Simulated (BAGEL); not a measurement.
**HF/6-31G(d) (density fitting with qzvpp-jkfit, spherical functions) run of C3H7N (allylamine)**

Aim: the vertical ionisation energy of C3H7N (allylamine) at HF/6-31G* (density fitting with qzvpp-jkfit, spherical functions), from 2 runs. 

Program for the calculation: BAGEL 1.2.2.

### 1 The molecule

C3H7N: 11 atoms, total charge 0, spin state singlet. SMILES: `C=CCN`. The coordinates come from a PBE0-D4/def2-TZVP relaxation. This is one conformer, not always the lowest.

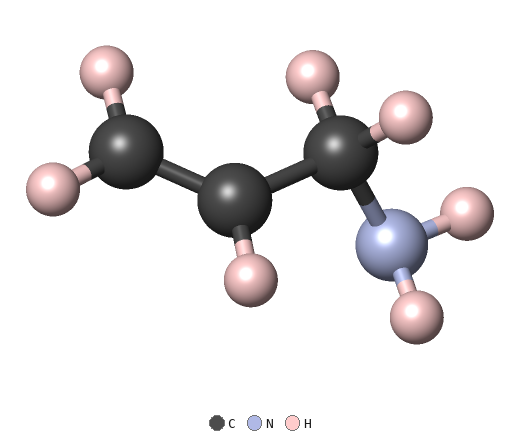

Viewed from a chosen angle; carbon dark grey, nitrogen light blue, hydrogen pink.

### 2 A single-point energy at HF/6-31G(d) (density fitting with qzvpp-jkfit, spherical functions)

Input file hf.json:

```json
{ "bagel" : [

{
  "title" : "molecule",
  "basis" : "6-31gs.json",
  "df_basis" : "qzvpp-jkfit",
  "angstrom" : "true",
  "geometry" : [
    { "atom" : "C", "xyz" : [   -1.453500,    1.148100,    0.066900 ] },
    { "atom" : "C", "xyz" : [   -0.784900,    0.007900,    0.141900 ] },
    { "atom" : "C", "xyz" : [    0.695900,   -0.109000,    0.287800 ] },
    { "atom" : "N", "xyz" : [    1.260500,   -0.926300,   -0.781800 ] },
    { "atom" : "H", "xyz" : [   -2.533800,    1.169900,   -0.018000 ] },
    { "atom" : "H", "xyz" : [   -0.941600,    2.105200,    0.088300 ] },
    { "atom" : "H", "xyz" : [   -1.333700,   -0.933200,    0.111900 ] },
    { "atom" : "H", "xyz" : [    0.913400,   -0.503600,    1.295300 ] },
    { "atom" : "H", "xyz" : [    1.142700,    0.887900,    0.235000 ] },
    { "atom" : "H", "xyz" : [    2.254700,   -1.053000,   -0.637100 ] },
    { "atom" : "H", "xyz" : [    0.845600,   -1.850900,   -0.769800 ] }
  ]
},
{
  "title" : "hf"
},
{
  "title" : "print",
  "file" : "orbitals.molden",
  "orbitals" : "true"
}

]}
```

The basis set 6-31G* is read from a file made from the Basis Set Exchange's data (not shown).

The run is started by

```bash
$ BAGEL_NUM_THREADS=1 BAGEL hf.json > hf.out
```

What it wrote:

```text
* using 1 threads per process

  ===============================================================
  ===============================================================

  *** Geometry ***

  { "atom" : "C", "xyz" : [     -2.746717,      2.169595,      0.126423 ] },
  { "atom" : "C", "xyz" : [     -1.483246,      0.014929,      0.268152 ] },
  { "atom" : "C", "xyz" : [      1.315060,     -0.205980,      0.543863 ] },
  { "atom" : "N", "xyz" : [      2.382000,     -1.750453,     -1.477388 ] },
  { "atom" : "H", "xyz" : [     -4.788188,      2.210791,     -0.034015 ] },
  { "atom" : "H", "xyz" : [     -1.779366,      3.978251,      0.166863 ] },
  { "atom" : "H", "xyz" : [     -2.520328,     -1.763492,      0.211460 ] },
  { "atom" : "H", "xyz" : [      1.726076,     -0.951666,      2.447762 ] },
  { "atom" : "H", "xyz" : [      2.159390,      1.677888,      0.444086 ] },
  { "atom" : "H", "xyz" : [      4.260765,     -1.989882,     -1.203945 ] },
  { "atom" : "H", "xyz" : [      1.597952,     -3.497694,     -1.454711 ] },

  Number of auxiliary basis functions:      428

  Since a DF basis is specified, we compute 2- and 3-index integrals:
    o Being stored without compression. Storage requirement is 0.017 GB

  Number of basis functions:       70
  Number of electrons      :       32

    * METHOD: MOLECULE                             0.18

  *** RHF ***

  === Nuclear Repulsion ===
   118.0277622794

      * DIIS with orbital gradients will be used.

  === RHF iteration (6-31gs.json) ===
      0       -171.92260190          0.02081006           0.03
      1       -172.05491283          0.00902359           0.03
      2       -172.08360548          0.00205596           0.03
      3       -172.08524191          0.00036349           0.03
      4       -172.08529694          0.00007711           0.03
      5       -172.08530184          0.00002395           0.03
      6       -172.08530236          0.00001316           0.03
      7       -172.08530250          0.00000324           0.03
      8       -172.08530251          0.00000064           0.03
      9       -172.08530251          0.00000020           0.03
     10       -172.08530251          0.00000006           0.03
     11       -172.08530251          0.00000002           0.03
     12       -172.08530251          0.00000001           0.03
    * SCF iteration converged.

    * Permanent dipole moment:
           (   -0.164339,     0.331818,    -0.511767) a.u.

    * METHOD: HF                                   0.52

    * METHOD: PRINT                                0.01

  ===============================================================
```

Run time: 0.85 s. Hardware: 1 thread of Arm Neoverse V1, shared host; peak memory 0.089 GiB.

### 3 The doublet cation, same level

Input file job.json:

```json
{ "bagel": [

{
  "title": "molecule",
  "basis": "6-31gs.json",
  "df_basis": "qzvpp-jkfit",
  "angstrom": true,
  "geometry": [
    { "atom": "C", "xyz": [      -1.453500,       1.148100,       0.066900 ] },
    { "atom": "C", "xyz": [      -0.784900,       0.007900,       0.141900 ] },
    { "atom": "C", "xyz": [       0.695900,      -0.109000,       0.287800 ] },
    { "atom": "N", "xyz": [       1.260500,      -0.926300,      -0.781800 ] },
    { "atom": "H", "xyz": [      -2.533800,       1.169900,      -0.018000 ] },
    { "atom": "H", "xyz": [      -0.941600,       2.105200,       0.088300 ] },
    { "atom": "H", "xyz": [      -1.333700,      -0.933200,       0.111900 ] },
    { "atom": "H", "xyz": [       0.913400,      -0.503600,       1.295300 ] },
    { "atom": "H", "xyz": [       1.142700,       0.887900,       0.235000 ] },
    { "atom": "H", "xyz": [       2.254700,      -1.053000,      -0.637100 ] },
    { "atom": "H", "xyz": [       0.845600,      -1.850900,      -0.769800 ] }
  ]
},

{
  "title": "uhf",
  "charge": 1,
  "nopen": 1
},

{
  "title": "print",
  "file": "orbitals.molden",
  "orbitals": true
}

]}
```

The basis set 6-31G* is read from a file made from the Basis Set Exchange's data (not shown).

The run is started by

```bash
$ BAGEL_NUM_THREADS=1 BAGEL job.json > job.out
```

What it wrote:

```text
* using 1 threads per process

  ===============================================================
  ===============================================================

  *** Geometry ***

  { "atom" : "C", "xyz" : [     -2.746717,      2.169595,      0.126423 ] },
  { "atom" : "C", "xyz" : [     -1.483246,      0.014929,      0.268152 ] },
  { "atom" : "C", "xyz" : [      1.315060,     -0.205980,      0.543863 ] },
  { "atom" : "N", "xyz" : [      2.382000,     -1.750453,     -1.477388 ] },
  { "atom" : "H", "xyz" : [     -4.788188,      2.210791,     -0.034015 ] },
  { "atom" : "H", "xyz" : [     -1.779366,      3.978251,      0.166863 ] },
  { "atom" : "H", "xyz" : [     -2.520328,     -1.763492,      0.211460 ] },
  { "atom" : "H", "xyz" : [      1.726076,     -0.951666,      2.447762 ] },
  { "atom" : "H", "xyz" : [      2.159390,      1.677888,      0.444086 ] },
  { "atom" : "H", "xyz" : [      4.260765,     -1.989882,     -1.203945 ] },
  { "atom" : "H", "xyz" : [      1.597952,     -3.497694,     -1.454711 ] },

  Number of auxiliary basis functions:      428

  Since a DF basis is specified, we compute 2- and 3-index integrals:
    o Being stored without compression. Storage requirement is 0.017 GB

  Number of basis functions:       70
  Number of electrons      :       32

    * METHOD: MOLECULE                             0.18

  *** Open-shell HF ***

  === Nuclear Repulsion ===
   118.0277622794

      * DIIS with orbital gradients will be used.

  === UHF iteration (6-31gs.json) ===
      0       -171.62413046          0.03574651           0.07
      1       -171.72660238          0.01837810           0.07
      2       -171.74748242          0.01354683           0.07
      3       -171.76312018          0.00207704           0.07
      4       -171.76700830          0.00211025           0.07
      5       -171.76839047          0.00200321           0.07
      6       -171.77452318          0.00110863           0.07
      7       -171.77704723          0.00115828           0.07
      8       -171.77557040          0.00204450           0.07
      9       -171.77735761          0.00016919           0.07
     10       -171.77741016          0.00014436           0.07
     11       -171.77742806          0.00004971           0.06
     12       -171.77743057          0.00003068           0.06
     13       -171.77743113          0.00000814           0.06
     14       -171.77743122          0.00000404           0.07
     15       -171.77743126          0.00000223           0.07
     16       -171.77743127          0.00000128           0.07
     17       -171.77743127          0.00000047           0.07
     18       -171.77743127          0.00000025           0.07
     19       -171.77743127          0.00000014           0.06
     20       -171.77743127          0.00000008           0.06
     21       -171.77743127          0.00000005           0.07
     22       -171.77743127          0.00000002           0.07
     23       -171.77743127          0.00000001           0.07
     24       -171.77743127          0.00000001           0.07
    * SCF iteration converged.

    * S^2 (UHF) is 0.7547

    * Permanent dipole moment:
           (    1.338902,    -0.484068,    -0.825981) a.u.

    * METHOD: UHF                                  1.77

    * METHOD: PRINT                                0.01

  ===============================================================
```

It took 2.1 s on 1 thread of Arm Neoverse V1, shared host; peak memory 0.089 GiB.

### 4 Summary of results

At HF/6-31G* (density fitting with qzvpp-jkfit, spherical functions):

| quantity | value |
| --- | --- |
| singlet C3H7N: total energy | -172.08530 Eh |
| singlet C3H7N: dipole moment | 1.61 D |
| singlet C3H7N: HOMO energy | -9.75 eV |
| singlet C3H7N: LUMO energy | 4.94 eV |
| singlet C3H7N: HOMO–LUMO gap | 14.69 eV |
| doublet cation: total energy | -171.77743 Eh |
| doublet cation: ⟨S²⟩ | 0.755 |
| vertical ionisation energy (to the doublet cation) | 8.378 eV |

What this shows: The vertical ionisation energy comes to 8.38 eV (808 kJ/mol). The negative HOMO energy of the first species, 9.75 eV, lies 1.37 eV above that difference.
